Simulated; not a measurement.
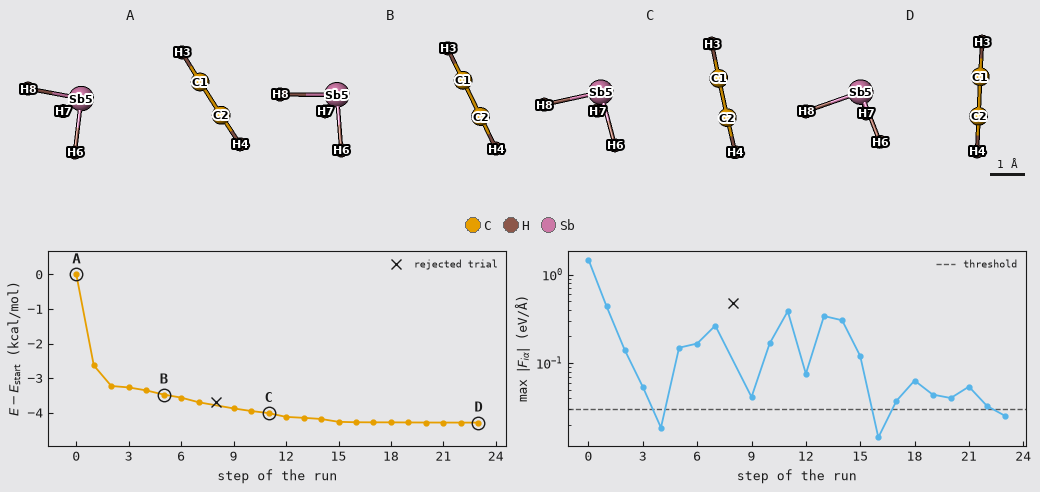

Frames of a relaxation of C2H5Sb (coarse preliminary run), marked on the history of the run. Style: ball-and-stick. Shown face on.

These are results of RKS PBE-D4/def2-SVP, not measurements. Settings: force threshold 0.03 eV/Å; at most 250 steps.

> Describe the path.

After 22 accepted moves (23 points after the start) the energy has fallen by 4.29 kcal/mol. The largest force component goes from 1.5 to 0.025 eV/Å. The line search rejected the trial step at point 8 of the run. The forces were under the threshold at step 4, but the run went on from there. H4 moves most after the best rigid fit: 1.31 Å. Largest moves by element: H 1.31 Å, C 0.67 Å, Sb 0.19 Å. Some distances before and after: Sb5–H8 1.686 → 1.741 Å, Sb5–H6 1.683 → 1.733 Å, C1–H3 1.052 → 1.082 Å, C1–C2 1.194 → 1.220 Å. From step 0 to 5: H8 moves most (0.30 Å), energy −3.47 kcal/mol. From step 5 to 11: H4 moves most (0.63 Å), energy −0.54 kcal/mol. From step 11 to 23: H4 moves most (0.54 Å), energy −0.28 kcal/mol.

```tsv
step	E − E(0), kcal/mol	largest force component, eV/Å	note
0	0.00	1.4762	
1	-2.63	0.4363	
2	-3.23	0.1404	
3	-3.27	0.0537	
4	-3.35	0.0186	
5	-3.47	0.1490	
6	-3.56	0.1661	
7	-3.70	0.2651	
8	-3.68	0.4803	rejected
9	-3.88	0.0412	
10	-3.95	0.1663	
11	-4.01	0.3853	
12	-4.12	0.0755	
13	-4.15	0.3400	
14	-4.18	0.3044	
15	-4.26	0.1200	
16	-4.28	0.0144	
17	-4.28	0.0373	
18	-4.28	0.0633	
19	-4.28	0.0440	
20	-4.28	0.0402	
21	-4.28	0.0541	
22	-4.29	0.0327	
23	-4.29	0.0253
```

Limits of the set-up: the start holds two separate molecules, 3.3 Å apart at their closest, whose relative position is a soft coordinate.

The run behind this (8 atoms in its input) took 6 s (wall time) on 4 threads of AMD EPYC 9R45. Command: `dft run in.yaml --threads 4 --pin off --events-out ev --progress --plain --max-ram 9574MiB`. The host was shared, and the program was a development build.
